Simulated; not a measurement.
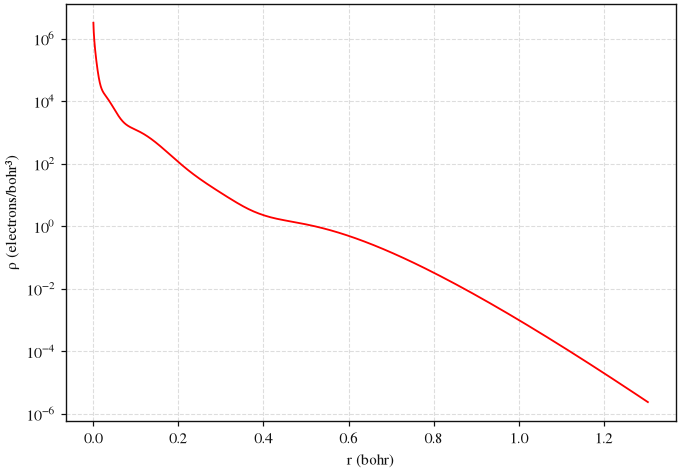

System: the Am⁶⁴⁺ ion, configuration [Ar] 3d10 4s2 5d1 (high spin). The calculation used the in-house radial solver at this level: scalar-relativistic Kohn-Sham, LDA (Slater exchange, Perdew-Wang correlation), spin-polarised, spherical densities, finite nucleus.

```
Z 95
configuration [Ar] 3d10 4s2 5d1
relativity scalar-relativistic
functional lda,pw
spin polarised
nucleus finite rms 5.9048 fm
c 137.035999084
```

The plot shows the electron density ρ(r) on a logarithmic scale.

> Read the plot.

The density falls from 3.2×10⁶ electrons/bohr³ at the inner end (r = 0.00053 bohr) to 0.001 at r = 1.00 bohr, a common measure of the size of an atom or ion. The highest occupied orbital, 5d up (⟨r⟩ = 0.477 bohr, −2525 eV), is also the most diffuse and sets the fall-off far out: over the last part drawn ln ρ falls by 20 per bohr, against 2√(−2ε) = 27 for the pure exponential. The steps in the slope mark the shells; the radial density has its minima at 0.017 and 0.075 bohr.

The run behind this took 0.22 s on one thread (processor not recorded).
